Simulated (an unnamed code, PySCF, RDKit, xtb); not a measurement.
**C7H6ClN: ranking a sample of isomers**

Which of a sample of isomers of C7H6ClN is the most stable in the gas at 298.15 K, and what are its properties? The sample is small against all isomers, and the most stable one of this formula need not be in it.

The funnel: GFN2-xTB relaxations, single points with a density functional, relaxations at PBE0-D3(BJ)/def2-SVP, harmonic vibrations (at GFN2-xTB), and a last energy at a higher level. All values are calculated.

**1. Candidates**

Isomers were taken from a list of plausible structures; this is a sample, not all of them. That gives 14 candidates.

```
label                   SMILES     spin
 c091    C=C(Cl)C#C[C@H](C)C#N  singlet
 c095          N#CC#CC/C=C/CCl  singlet
 c203          N=Cc1ccc(Cl)cc1  singlet
 c299    C#CC(=C)[C@H](Cl)CC#N  singlet
 c310          C=Cc1ccc(Cl)cn1  singlet
 c370      C=C/C=C\C=C(\Cl)C#N  singlet
 c493   C[C@@H]1C=CC(Cl)=C1C#N  singlet
 c524     C=C(/C=C/Cl)/C=C/C#N  singlet
 c739      C=CC#C[C@H](C#N)CCl  singlet
 c866    C/C=C/[C@H](Cl)C#CC#N  singlet
 c897     C=C(Cl)C(=C)/C=C\C#N  singlet
 c945          N#CC#C/C=C\CCCl  singlet
 c955  C#C/C(=C\Cl)[C@H](C)C#N  singlet
 c964  C=C1C[C@H](C#N)/C1=C/Cl  singlet
```

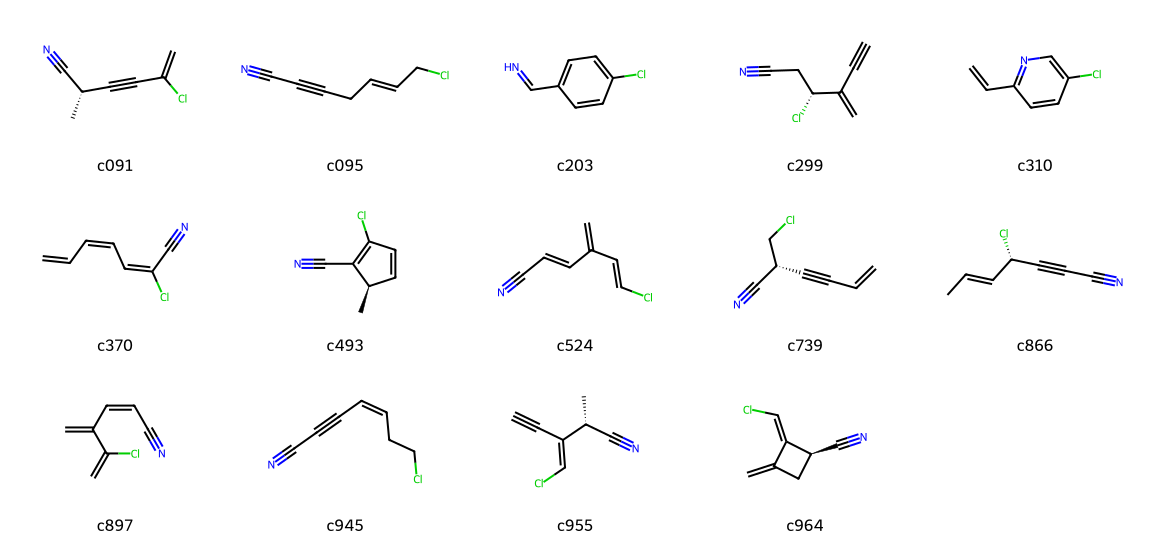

Structural formulas of the candidates.

Candidates are built by distance geometry, with a force field where one applies, in up to four conformers (letters a to d).

**2. Search with GFN2-xTB**

All 28 starts are relaxed the same way. One of them, c945b (taken from a list of plausible isomers, embedded by distance geometry and MMFF94), in full:

start.xyz

```xyz
15
c945b
C      2.158063     0.196605    -2.882055
C      1.777540     0.136127    -1.395189
C      1.411923     0.102514    -0.253328
C      1.035397     0.096612     1.121642
C     -0.137014    -0.456088     1.560528
C     -1.214958    -1.067864     0.733073
C     -2.547246    -0.283999     0.729941
Cl    -2.330429     1.267542    -0.117067
N      2.531817     0.165431    -3.975188
H      1.709239     0.514094     1.866505
H     -0.361765    -0.410928     2.638636
H     -1.397527    -2.050210     1.143859
H     -0.894403    -1.178753    -0.335313
H     -3.294283    -0.892505     0.257527
H     -2.860191    -0.052623     1.761879
```

On the command line:

```sh
$ xtb start.xyz --gfn 2 --opt
```

Standard output, cut to the lines that bear on the results:

```text
* xtb version 6.7.1
[...]
          :  # basis functions                  48          :
[...]
          :  # electrons                        46          :
[...]
          :  Hamiltonian                  GFN2-xTB          :
[...]
          :  net charge                          0          :
          :  unpaired electrons                  0          :
[...]
   *** convergence criteria satisfied after 14 iterations ***
[...]
   *** GEOMETRY OPTIMIZATION CONVERGED AFTER 14 ITERATIONS ***
[...]
   *** convergence criteria satisfied after 3 iterations ***
[...]
         ::                     SUMMARY                     ::
         :::::::::::::::::::::::::::::::::::::::::::::::::::::
         :: total energy             -25.390576414093 Eh    ::
         :: gradient norm              0.000277019939 Eh/a0 ::
         :: HOMO-LUMO gap              3.370160324753 eV    ::
         ::.................................................::
         :: SCC energy               -25.848579017964 Eh    ::
         :: -> isotropic ES            0.015229486921 Eh    ::
         :: -> anisotropic ES          0.001328208521 Eh    ::
         :: -> anisotropic XC          0.031970394266 Eh    ::
         :: -> dispersion             -0.011553451952 Eh    ::
         :: repulsion energy           0.458002603871 Eh    ::
         :: add. restraining           0.000000000000 Eh    ::
         :: total charge              -0.000000000000 e     ::
         :::::::::::::::::::::::::::::::::::::::::::::::::::::
[...]
        23        2.0000           -0.4123361             -11.2202 (HOMO)
        24                         -0.2884850              -7.8501 (LUMO)
[...]
          | TOTAL ENERGY              -25.390576414093 Eh   |
          | GRADIENT NORM               0.000277019939 Eh/α |
          | HOMO-LUMO GAP               3.370160324753 eV   |
           -------------------------------------------------
[...]
```

**3. Distinct minima at GFN2-xTB**

28 of the 28 relaxations converged. 28 distinct structures remain, the lowest 22 here:

```csv
label,start,SMILES after,spin,energy (kcal/mol)
c310a,drawn,C=Cc1ccc(Cl)cn1,singlet,0.0
c310b,drawn,C=Cc1ccc(Cl)cn1,singlet,0.4
c203a,drawn,N=Cc1ccc(Cl)cc1,singlet,2.3
c493a,drawn,C[C@@H]1C=CC(Cl)=C1C#N,singlet,17.2
c964a,drawn,C=C1C[C@H](C#N)/C1=C/Cl,singlet,41.2
c370a,drawn,C=C/C=C\C=C(\Cl)C#N,singlet,48.9
c897a,drawn,C=C(Cl)C(=C)/C=C\C#N,singlet,51.5
c524a,drawn,C=C(/C=C/Cl)/C=C/C#N,singlet,51.6
c091a,drawn,C=C(Cl)C#C[C@H](C)C#N,singlet,56.4
c945b,drawn,N#CC#C/C=C\CCCl,singlet,58.1
c945a,drawn,N#CC#C/C=C\CCCl,singlet,58.3
c955b,drawn,C#C/C(=C\Cl)[C@H](C)C#N,singlet,59.2
c955a,drawn,C#C/C(=C\Cl)[C@H](C)C#N,singlet,59.2
c945c,drawn,N#CC#C/C=C\CCCl,singlet,59.7
c866a,drawn,C/C=C/[C@H](Cl)C#CC#N,singlet,60.0
c955c,drawn,C#C/C(=C\Cl)[C@H](C)C#N,singlet,60.2
c866b,drawn,C/C=C/[C@H](Cl)C#CC#N,singlet,60.3
c095a,drawn,N#CC#CC/C=C/CCl,singlet,60.9
c095b,drawn,N#CC#CC/C=C/CCl,singlet,61.2
c095c,drawn,N#CC#CC/C=C/CCl,singlet,61.2
c866c,drawn,C/C=C/[C@H](Cl)C#CC#N,singlet,61.2
c299a,drawn,C#CC(=C)[C@H](Cl)CC#N,singlet,63.5
```

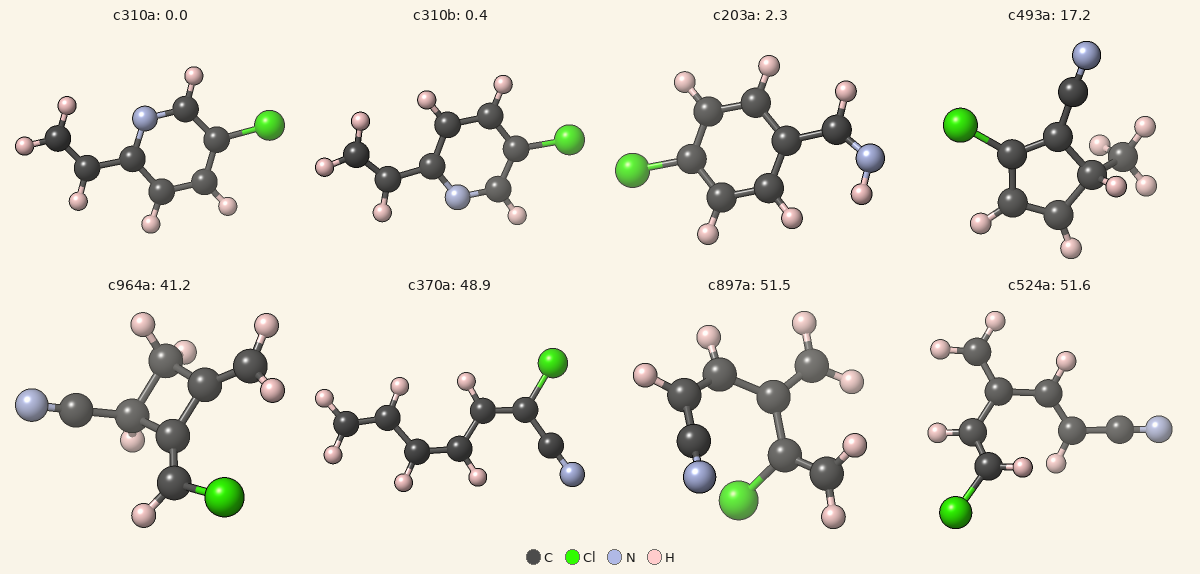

The 8 lowest minima that did not fall apart, with their GFN2-xTB energies in kcal/mol.

**4. Single points on the low minima**

A choice of the minima (the low ones first, few conformers of a pattern, up to a cap) and the lowest that fell apart get a single point at r2SCAN-D4/def2-SVP on the tight-binding geometry, and one at HF/STO-3G for comparison. The lowest singlets are also tried as triplets at the same geometry (label ending in t). The first, c310a:

input.yaml

```yaml
crystal:
  periodic: [false, false, false]
  atoms:
    - {symbol: C, position_ang: [-0.347701, -2.453852, 0.273984]}
    - {symbol: C, position_ang: [0.783676, -1.901717, -0.147646]}
    - {symbol: C, position_ang: [1.033783, -0.466199, -0.123579]}
    - {symbol: C, position_ang: [2.246730, 0.055261, -0.585814]}
    - {symbol: C, position_ang: [2.454379, 1.420781, -0.551220]}
    - {symbol: C, position_ang: [1.439038, 2.225720, -0.053307]}
    - {symbol: C, position_ang: [0.263046, 1.626093, 0.386758]}
    - {symbol: Cl, position_ang: [1.631685, 3.938923, 0.019134]}
    - {symbol: N, position_ang: [0.072341, 0.327590, 0.350732]}
    - {symbol: H, position_ang: [-1.141981, -1.838137, 0.658765]}
    - {symbol: H, position_ang: [-0.508508, -3.517626, 0.245903]}
    - {symbol: H, position_ang: [1.590077, -2.508761, -0.537377]}
    - {symbol: H, position_ang: [3.012479, -0.603927, -0.966098]}
    - {symbol: H, position_ang: [3.378191, 1.856824, -0.899889]}
    - {symbol: H, position_ang: [-0.550583, 2.219431, 0.781602]}
basis:
  gaussian:
    orbitals: def2-SVP
hamiltonian:
  xc: r2scan
  dispersion: d4
scf:
  lower_state_search: off
```

On the command line:

```sh
$ dft run input.yaml --threads 4 --pin off --max-ram 7830MiB --events-out events.jsonl --progress --plain --runs-dir runs
```

Standard output, cut to the lines that bear on the results:

```text
Warning: RAYON_NUM_THREADS=4 ignored (pool sized by the plan → 4); use --threads N
Functional definition: r2SCAN
  name "r2SCAN"
[...]
1821 factors; their error is unknown
[...]
mean field -21352.29111475 eV, -784.6822253642 hartree, gradient 2.9e-6 eV, S^2 0.000000; 0 other end points of the search recorded, 0 dependent functions left out
reference -21352.29112512 eV, -784.6822257453 hartree; 36, 36 occupied and 124, 124 virtual orbitals, 1821 factors
Total energy: -21352.41483831 eV, -784.6867721211 hartree
Checks for a lower state left out: stability, starts, cluster_reference, orbital_swaps, neighbouring_geometries, increment
```

It took 2.1 s on 4 threads of Arm Neoverse V2, shared host; peak memory 0.23 GiB.

Relative energies in kcal/mol, each column from its lowest structure that stays in one piece:

| label | SMILES | spin | GFN2-xTB | HF/STO-3G | r2SCAN-D4/def2-SVP |
| --- | --- | --- | --- | --- | --- |
| c203a | N=Cc1ccc(Cl)cc1 | singlet | 2.3 | 2.0 | 0.0 |
| c310a | C=Cc1ccc(Cl)cn1 | singlet | 0.0 | 4.4 | 4.3 |
| c310b | C=Cc1ccc(Cl)cn1 | singlet | 0.4 | 5.5 | 5.5 |
| c493a | C[C@@H]1C=CC(Cl)=C1C#N | singlet | 17.2 | 0.0 | 20.5 |
| c310at | C=Cc1ccc(Cl)cn1 | triplet | – | – | 74.0 |
| c203at | N=Cc1ccc(Cl)cc1 | triplet | – | – | 77.2 |

**5. Third filter: density-functional geometries**

3 candidates are relaxed at PBE0-D3(BJ)/def2-SVP (chosen among the lowest in one piece, one conformer a pattern). The first, c203a:

input.yaml

```yaml
crystal:
  periodic: [false, false, false]
  atoms:
    - {symbol: C, position_ang: [0.236965, -2.081638, -2.648716]}
    - {symbol: C, position_ang: [-0.044560, -1.147991, -1.551251]}
    - {symbol: C, position_ang: [-0.615124, 0.092159, -1.840828]}
    - {symbol: C, position_ang: [-0.897274, 0.996749, -0.837204]}
    - {symbol: C, position_ang: [-0.606453, 0.664740, 0.478198]}
    - {symbol: C, position_ang: [-0.037830, -0.561510, 0.791390]}
    - {symbol: C, position_ang: [0.238780, -1.458097, -0.220645]}
    - {symbol: Cl, position_ang: [-0.955288, 1.789576, 1.739812]}
    - {symbol: "N", position_ang: [0.726133, -3.240331, -2.609249]}
    - {symbol: H, position_ang: [0.962248, -3.584024, -1.679053]}
    - {symbol: H, position_ang: [-0.018419, -1.712837, -3.639899]}
    - {symbol: H, position_ang: [-0.839742, 0.346457, -2.866575]}
    - {symbol: H, position_ang: [-1.339167, 1.953712, -1.066182]}
    - {symbol: H, position_ang: [0.183353, -0.806303, 1.818422]}
    - {symbol: H, position_ang: [0.682037, -2.411444, 0.030851]}
basis:
  gaussian:
    orbitals: def2-SVP
hamiltonian:
  xc: pbe0
  dispersion: d3bj
scf:
  lower_state_search: off
relax:
  f_tol: 0.006
```

On the command line:

```sh
$ dft run input.yaml --threads 4 --pin off --max-ram 7830MiB --events-out events.jsonl --progress --plain --runs-dir runs
```

Standard output, cut to the lines that bear on the results:

```text
Warning: RAYON_NUM_THREADS=4 ignored (pool sized by the plan → 4); use --threads N
[...]
Functional definition: PBE0
  name "PBE0"
[...]
1839 factors; integrals over basis functions are off by at most 3.2e-4 eV
[...]
mean field -21343.99085182 eV, -784.3771963277 hartree, gradient 3.3e-6 eV, S^2 0.000000; 0 other end points of the search recorded, 0 dependent functions left out
[...]
Atom 11 at    -0.838972     0.341143    -2.884047 Å, force     0.000022    -0.000075     0.000275 eV/Å
Atom 12 at    -1.343920     1.971640    -1.066867 Å, force     0.000132    -0.000258    -0.000295 eV/Å
Atom 13 at     0.184194    -0.807054     1.841499 Å, force    -0.000074    -0.000346    -0.000301 eV/Å
Atom 14 at     0.687966    -2.432255     0.039146 Å, force    -0.000214     0.000339     0.000547 eV/Å
Dipole moment:    -0.072568     0.216378     0.182876 e Å
Checks for a lower state left out: stability, starts, cluster_reference, orbital_swaps, neighbouring_geometries, increment
```

Wall time 15 s (4 threads of Arm Neoverse V2, shared host); peak memory 0.47 GiB.

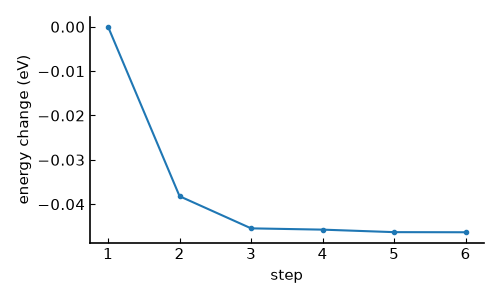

Energy along the run, all evaluated steps.

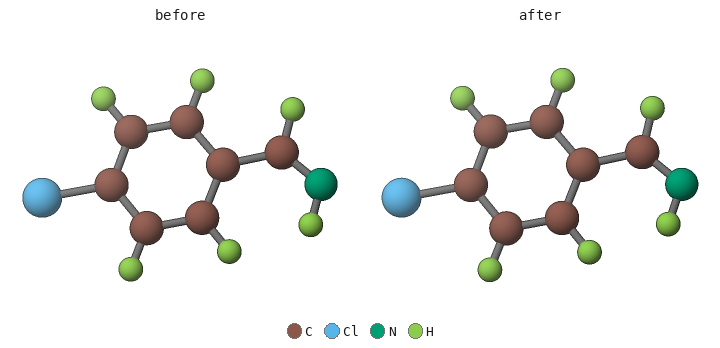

Before and after, at one scale.

After the run. Bond lengths: C1–C2 1.479 Å, C2–C3 1.400 Å, C3–C4 1.391 Å, C4–C5 1.394 Å, C5–C6 1.397 Å, C2–C7 1.402 Å, C6–C7 1.388 Å, C5–Cl8 1.729 Å, C1–N9 1.269 Å, N9–H10 1.026 Å, C1–H11 1.104 Å, C3–H12 1.094 Å, C4–H13 1.091 Å, C6–H14 1.091 Å, C7–H15 1.093 Å. Some angles: C1–C2–C3 119.0°, C1–C2–C7 122.6°, C3–C2–C7 118.4°, C2–C1–N9 129.1°, C2–C3–C4 121.3°, C3–C4–C5 119.1°, C4–C5–C6 120.8°, C4–C5–Cl8 119.7°, C6–C5–Cl8 119.5°, C5–C6–C7 119.3°.

**6. Ranking at PBE0-D3(BJ)/def2-SVP**

| label | spin | r2SCAN-D4/def2-SVP (kcal/mol) | PBE0-D3(BJ)/def2-SVP, relaxed (kcal/mol) | time |
| --- | --- | --- | --- | --- |
| c203a | singlet | 0.0 | 0.0 | 15 s |
| c310a | singlet | 4.3 | 4.6 | 17 s |
| c493a | singlet | 20.5 | 20.1 | 20 s |

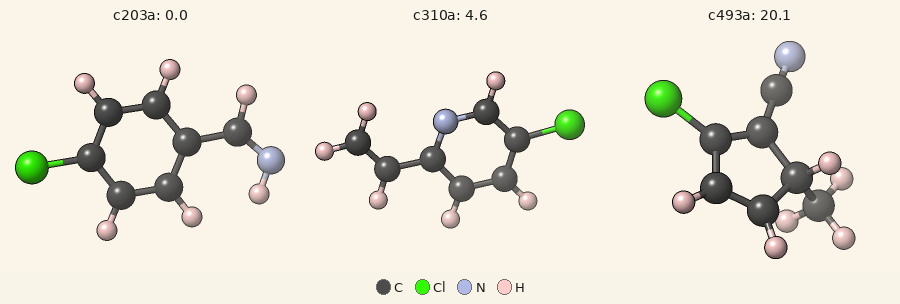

The relaxed structures, with energies at PBE0-D3(BJ)/def2-SVP in kcal/mol.

**7. Are they minima? Harmonic frequencies**

The lowest few in one piece go on as finalists. In this search the thermal terms come from GFN2-xTB at its own nearest minimum. The first, c203a:

start.xyz

```xyz
15
c203a
C      0.238790    -2.094473    -2.665182
C     -0.042152    -1.158799    -1.554767
C     -0.613246     0.086137    -1.844903
C     -0.898523     1.002305    -0.838248
C     -0.607219     0.668923     0.483412
C     -0.036565    -0.566182     0.800523
C      0.240814    -1.467944    -0.217362
Cl    -0.954834     1.795613     1.747325
N      0.737160    -3.260902    -2.622319
H      0.953348    -3.535885    -1.657301
H     -0.031181    -1.703050    -3.661838
H     -0.838972     0.341143    -2.884047
H     -1.343920     1.971640    -1.066867
H      0.184194    -0.807054     1.841499
H      0.687966    -2.432255     0.039146
```

On the command line:

```sh
$ xtb start.xyz --gfn 2 --ohess tight
```

Standard output, cut to the lines that bear on the results:

```text
[...]
         ::                     SUMMARY                     ::
         :::::::::::::::::::::::::::::::::::::::::::::::::::::
         :: total energy             -25.479369775473 Eh    ::
         :: gradient norm              0.000019296576 Eh/a0 ::
         :: HOMO-LUMO gap              2.640569437723 eV    ::
         ::.................................................::
         :: SCC energy               -25.863032851962 Eh    ::
         :: -> isotropic ES            0.014362918563 Eh    ::
         :: -> anisotropic ES         -0.000039790175 Eh    ::
         :: -> anisotropic XC          0.019849065486 Eh    ::
         :: -> dispersion             -0.013258985594 Eh    ::
         :: repulsion energy           0.383663076489 Eh    ::
         :: add. restraining           0.000000000000 Eh    ::
         :: total charge              -0.000000000000 e     ::
         :::::::::::::::::::::::::::::::::::::::::::::::::::::
[...]
          | TOTAL ENERGY              -25.479369775473 Eh   |
          | TOTAL ENTHALPY            -25.361491890147 Eh   |
          | TOTAL FREE ENERGY         -25.403926630977 Eh   |
          | GRADIENT NORM               0.000019287947 Eh/α |
[...]
```

**8. Thermal terms of the finalists**

As xtb prints them, at 298.15 K, with its own treatment of low modes:

| label | SMILES | spin | lowest mode (cm⁻¹) | zero-point (kcal/mol) | G − E (kcal/mol) |
| --- | --- | --- | --- | --- | --- |
| c203a | N=Cc1ccc(Cl)cc1 | singlet | 39 | 68.3 | 47.3 |
| c310a | C=Cc1ccc(Cl)cn1 | singlet | 67 | 67.8 | 46.8 |
| c493a | C[C@@H]1C=CC(Cl)=C1C#N | singlet | 83 | 67.9 | 46.5 |

**9. Energies at the top level**

Single points at CCSD(T)/def2-SVP + MP2/def2-TZVPP - MP2/def2-SVP on the refined geometries decide the order.

c203a, CCSD(T)/def2-SVP:

input.yaml

```yaml
crystal:
  periodic: [false, false, false]
  atoms:
    - {symbol: C, position_ang: [0.238790, -2.094473, -2.665182]}
    - {symbol: C, position_ang: [-0.042152, -1.158799, -1.554767]}
    - {symbol: C, position_ang: [-0.613246, 0.086137, -1.844903]}
    - {symbol: C, position_ang: [-0.898523, 1.002305, -0.838248]}
    - {symbol: C, position_ang: [-0.607219, 0.668923, 0.483412]}
    - {symbol: C, position_ang: [-0.036565, -0.566182, 0.800523]}
    - {symbol: C, position_ang: [0.240814, -1.467944, -0.217362]}
    - {symbol: Cl, position_ang: [-0.954834, 1.795613, 1.747325]}
    - {symbol: N, position_ang: [0.737160, -3.260902, -2.622319]}
    - {symbol: H, position_ang: [0.953348, -3.535885, -1.657301]}
    - {symbol: H, position_ang: [-0.031181, -1.703050, -3.661838]}
    - {symbol: H, position_ang: [-0.838972, 0.341143, -2.884047]}
    - {symbol: H, position_ang: [-1.343920, 1.971640, -1.066867]}
    - {symbol: H, position_ang: [0.184194, -0.807054, 1.841499]}
    - {symbol: H, position_ang: [0.687966, -2.432255, 0.039146]}
basis:
  gaussian:
    orbitals: def2-SVP
correlation:
  method: ccsd_t
  frozen_orbitals: {"N": 1, H: 0, Cl: 5, C: 1}
```

On the command line:

```sh
$ dft run input.yaml --threads 4 --pin off --max-ram 7830MiB --events-out events.jsonl --progress --plain --runs-dir runs
```

Standard output, cut to the lines that bear on the results:

```text
Warning: RAYON_NUM_THREADS=4 ignored (pool sized by the plan → 4); use --threads N
Functional definition: HF
  name "HF"
[...]
1630 factors; integrals over basis functions are off by at most 1.4e-3 eV
[...]
mean field -21282.40343513 eV, -782.1139005098 hartree, gradient 1.8e-6 eV, S^2 0.000000; 0 other end points of the search recorded, 0 dependent functions left out; unrestricted orbitals would lower it
13 core orbitals not correlated: weight in the atoms' cores, before any rotation towards them, 1.000 or more for the frozen orbitals, at most 0.000 for the correlated occupied ones
reference -21282.40343513 eV, -782.1139005098 hartree; 23, 23 occupied and 124, 124 virtual orbitals, 1630 factors
second order -32.71478319 eV of doubles, -0.00000000 eV of singles
cycle   1  -32.97891783 eV  change   -2.6e-1 eV  update   1.4e-1
[...]
cycle   9  -34.13535281 eV  change   -2.9e-5 eV  update   5.5e-5
perturbative correction -1.46434315 eV, -0.0538136183 hartree
Total energy: -21318.00313109 eV, -783.4221652060 hartree
```

Run time: 49 s. Hardware: 4 threads of Arm Neoverse V2, shared host; peak memory 1.7 GiB.

**10. c203a at MP2/def2-TZVPP**

Edit input.yaml of step 9 so:

```diff
@@ -20,5 +20,5 @@
   gaussian:
-    orbitals: def2-SVP
+    orbitals: def2-TZVPP
 correlation:
-  method: ccsd_t
+  method: mp2
   frozen_orbitals: {"N": 1, H: 0, Cl: 5, C: 1}
```

On the command line:

```sh
$ dft run input.yaml --threads 4 --pin off --max-ram 7830MiB --events-out events.jsonl --progress --plain --runs-dir runs
```

Standard output, cut to the lines that bear on the results:

```text
Warning: RAYON_NUM_THREADS=4 ignored (pool sized by the plan → 4); use --threads N
[... 2 set-up lines as earlier in the session ...]
[...]
2278 factors; integrals over basis functions are off by at most 1.0e-3 eV
[...]
mean field -21296.45694692 eV, -782.6303575422 hartree, gradient 8.0e-6 eV, S^2 0.000000; 0 other end points of the search recorded, 0 dependent functions left out; unrestricted orbitals would lower it
13 core orbitals not correlated: weight in the atoms' cores, before any rotation towards them, 1.000 or more for the frozen orbitals, at most 0.000 for the correlated occupied ones
reference -21296.45694692 eV, -782.6303575422 hartree; 23, 23 occupied and 338, 338 virtual orbitals, 2278 factors
second order -40.43456375 eV of doubles, -0.00000000 eV of singles
Total energy: -21336.89151066 eV, -784.1163003524 hartree
```

Run time: 13 s. Hardware: 4 threads of Arm Neoverse V2, shared host; peak memory 1.6 GiB.

[end of part 1 of 2]
